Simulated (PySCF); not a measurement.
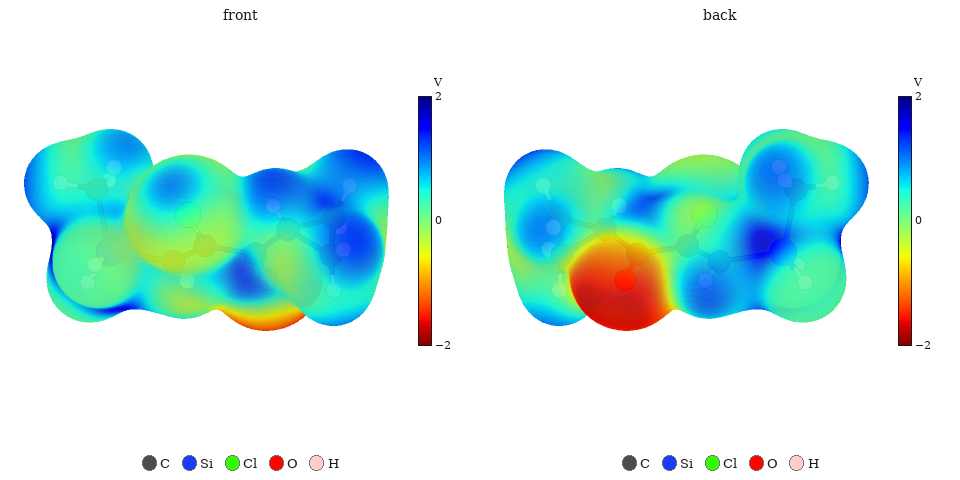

The picture shows: C$_{7}$H$_{11}$ClOSi (SMILES C[SiH2]/C=C(\Cl)C(=O)C1CC1). The electrostatic potential painted on the density surface at 0.004 e/bohr³, seen from the front and from behind; red is negative and blue positive.

Geometry: GFN2-xTB.

Computed with PBE0/pcSseg-1, SCF density, gas phase, non-relativistic in PySCF.

Input

```
{"job": {"kind": "nmr", "xc": "PBE0", "basis": "pcSseg-1"}, "charge": 0, "multiplicity": 1}
C      3.654784    -0.069431     1.254407
Si     3.074236     0.680306    -0.390900
C      1.348406     0.012526    -0.769696
C      0.235768     0.343345    -0.115310
Cl     0.314998     1.487999     1.179383
C     -1.091813    -0.239711    -0.462038
O     -1.198069    -0.917897    -1.464743
C     -2.228393     0.022134     0.442611
C     -3.587731     0.201747    -0.203041
C     -3.293775    -1.050574     0.531296
H      3.681472    -1.154768     1.204337
H      2.995519     0.206549     2.072352
H      4.654154     0.274249     1.503905
H      3.946923     0.257703    -1.491544
H      3.025288     2.143580    -0.316069
H      1.210937    -0.703787    -1.568617
H     -2.018004     0.594732     1.333130
H     -3.613168     0.160606    -1.281287
H     -4.252045     0.929307     0.237127
H     -3.748603    -1.216068     1.495784
H     -3.119803    -1.945605    -0.046449
```

Run with:

```sh
OMP_NUM_THREADS=1 python probes_run.py task.json out
```

**Where is the surface potential most negative and most positive?**

The most negative region (about −1.7 V) lies over O7, the most positive (about +1.7 V) over Si2. Cl5 shows a σ-hole: about +1.0 V at the tip opposite its bond, against about +0.3 V on its flanks. O7 is a likely acceptor of a hydrogen bond.

**What dipole moment does the calculation give?**

Its dipole moment is 1.73 D.

The PBE0/pcSseg-1 NMR shielding run behind this (21 atoms in its input) took 2.1 min of wall time on one thread of Arm Neoverse N1, with a peak memory of 1.1 GiB. The host was shared with other jobs.
